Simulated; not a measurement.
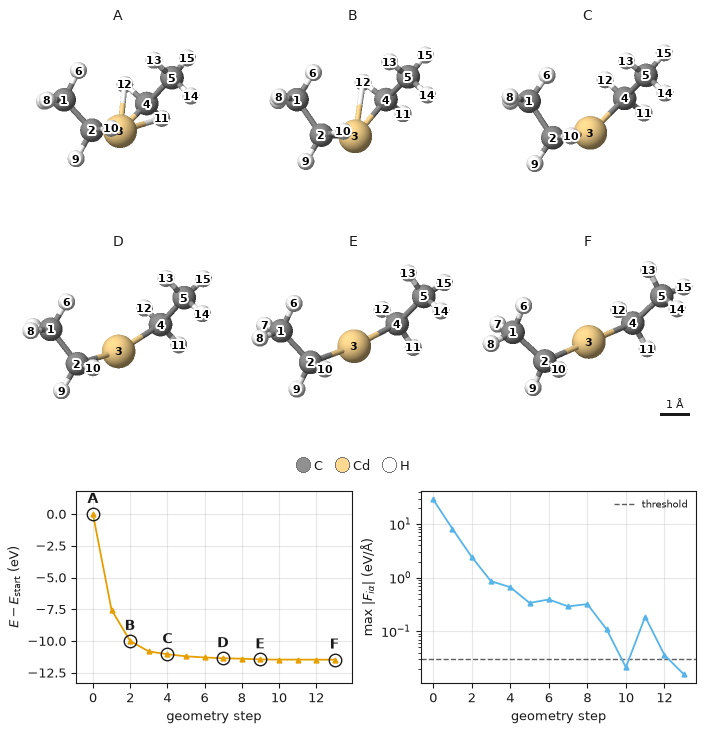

Frames of a relaxation of C$_{4}$H$_{10}$Cd (coarse preliminary run), marked on the history of the run. Style: ball-and-stick. Shown at a tilt.

The start comes from a force field.

Method: RKS PBE-D4/def2-SVP. Settings: force threshold 0.03 eV/Å; at most 200 steps.

What happens along the run?

Answer. The energy falls by 11.468 eV in 13 geometry steps. Largest force component: 29 eV/Å at the start, 0.016 eV/Å at the end. The forces were under the threshold at step 10 (counted from 0), but the run went on from there. The largest moves after the best rigid fit, 1.39 Å, are those of H6 and H13. By element the largest moves are H 1.39 Å, C 0.96 Å, Cd 0.66 Å. Some distances before and after: Cd3–H12 2.033 → 2.692 Å, Cd3–C4 1.492 → 2.149 Å, Cd3–H11 2.075 → 2.696 Å, C2–Cd3 1.701 → 2.149 Å. Among the angles between lasting bonds that change: C2–Cd3–C4 133.9° → 179.8°, Cd3–C4–H12 99.0° → 107.0°, Cd3–C4–C5 122.5° → 115.2°. The run took of the order of 70 core-seconds on a shared host. From step 0 to 2: H11 moves most (0.39 Å), energy −9.994 eV. From step 2 to 4: H atoms move most (0.39 Å), energy −1.045 eV. From step 4 to 7: H6 moves most (0.56 Å), energy −0.316 eV. From step 7 to 9: H atoms move most (0.40 Å), energy −0.092 eV. From step 9 to 13: H atoms move most (0.30 Å), energy −0.020 eV.

Hardware: 2 threads of AMD EPYC 7R13. The machine was shared, and the program was a development build.
